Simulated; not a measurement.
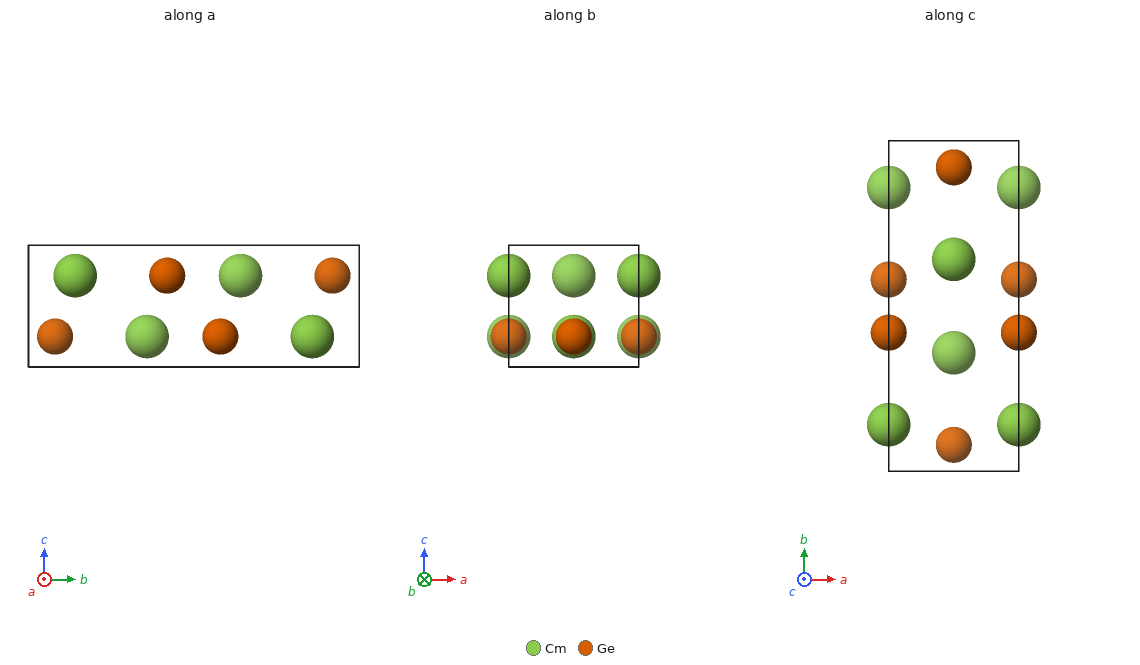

Crystal structure, spheres-only style, seen along the a axis, along the b axis and along the c axis. The conventional unit cell is drawn as a box.

Lattice parameters: a = 4.3526 Å, b = 11.0541 Å, c = 4.0734 Å, α = 90.000°, β = 90.000°, γ = 90.000°.

Question: Convert the drawing into a CIF with its space group and independent sites, with free fractional coordinates to two decimals.

Answer:
```cif
data_structure
_symmetry_space_group_name_H-M 'C m c m'
_symmetry_Int_Tables_number 63
_cell_length_a 4.3526
_cell_length_b 11.0541
_cell_length_c 4.0734
_cell_angle_alpha 90.000
_cell_angle_beta 90.000
_cell_angle_gamma 90.000
_cell_volume 195.99
loop_
_atom_site_label
_atom_site_type_symbol
_atom_site_symmetry_multiplicity
_atom_site_Wyckoff_symbol
_atom_site_fract_x
_atom_site_fract_y
_atom_site_fract_z
_atom_site_occupancy
Cm1 Cm 4 c 0.00 0.14 0.75 1
Ge1 Ge 4 c 0.00 0.42 0.75 1
```

Provenance: a structure type filled with these elements by a generator (whether the compound takes this form wasn't checked). The cell was then strained or its atoms displaced on purpose. It was relaxed at fixed volume with DFT PBE+U, scalar-relativistic, plane waves, PAW.

The PBE+U fixed-volume relaxation behind this (4 atoms in its input) needed 3 min (wall time) on 2 threads (processor not recorded). The program was a development build.
